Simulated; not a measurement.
```sh
dft run in.yaml --threads 2 --pin off --events-out ev --progress --plain --max-ram 4352MiB
```

```yaml
crystal:
  periodic: [false, false, false]
  atoms:
    - {symbol: F, position_ang: [-0.217642, -2.638309, -0.516049]}
    - {symbol: C, position_ang: [-0.285992, -0.196046, -0.461811]}
    - {symbol: C, position_ang: [-0.252290, -1.409412, -0.488575]}
    - {symbol: Si, position_ang: [-0.343016, 1.530442, -0.425795]}
    - {symbol: H, position_ang: [0.436986, 2.303895, -1.402101]}
    - {symbol: H, position_ang: [-1.170211, 2.209034, 0.581724]}
basis:
  gaussian: {orbitals: def2-TZVPP}
total_charge: 1
hamiltonian: {xc: r2scan, dispersion: d4}
```

Work out the structure from the coordinates.

The species is C2H2FSi(+). All atoms lie on one plane. Coordination: 2 C linear; 1 Si trigonal planar.

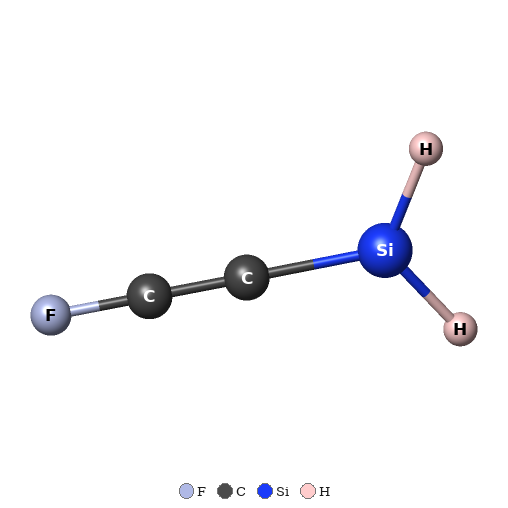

The r2SCAN-D4/def2-TZVPP run behind this (6 atoms in its input) took 2.4 s on 2 threads of Arm Neoverse V2. The host was shared with other jobs. The program was a development build.
